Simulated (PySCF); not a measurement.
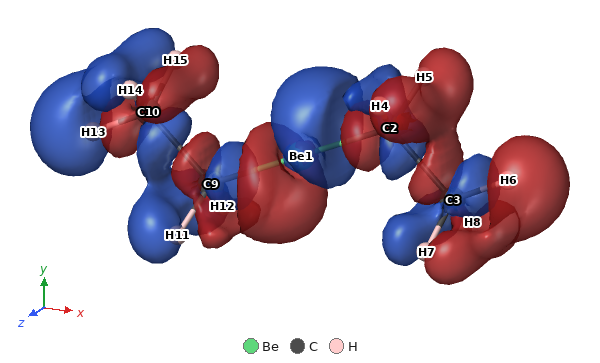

Figure 1: BeEt2 (C4H10Be). Change of the electron density in a uniform field of 0.26 V/Å, surfaces at ±0.002 e/Å³ (blue: gain, red: loss).

PySCF calculation, B3LYP/def2-SVPD, gas phase; geometry: GFN2-xTB. No frequency check shows the geometry to be a minimum. GFN2-xTB bond lengths at metals and heavier atoms can be off by up to 0.1 Å and shapes distorted, which carries into these values.

Cartesian coordinates (Å):

```
Be1      0.0002    0.0003   -0.0025
C2       1.5938    0.6845   -0.0032
C3       2.7039   -0.3850    0.0038
H4       1.7967    1.3350    0.8584
H5       1.7967    1.3350   -0.8583
H6       3.6917    0.0784    0.0014
H7       2.6348   -1.0224    0.8790
H8       2.6348   -1.0224   -0.8790
C9      -1.5938   -0.6845   -0.0032
C10     -2.7039    0.3849    0.0038
H11     -1.7968   -1.3351    0.8584
H12     -1.7968   -1.3351   -0.8583
H13     -3.6918   -0.0785    0.0014
H14     -2.6349    1.0223    0.8790
H15     -2.6349    1.0223   -0.8790
```

Question: Along which Cartesian direction does the field point?

Answer: Along +x: electrons gather on the −x side, against the field.

Question: What dipole is induced, and what polarisability does it imply?

Answer: The induced dipole is 1.01 D (along the field); α along this axis, from the fields in both directions, is 80 bohr³ (11.8 Å³).

Question: Which atoms gain and lose the most charge?

Answer: Electrons gather most on H13 (Hirshfeld charge changes by −0.013 e) and leave H6 most (+0.012 e); 0.087 electrons are displaced in all.

The PySCF run behind this (15 atoms in its input) took 55 s of wall time on one thread of Arm Neoverse V2. The host was shared with other jobs, which can slow a run.
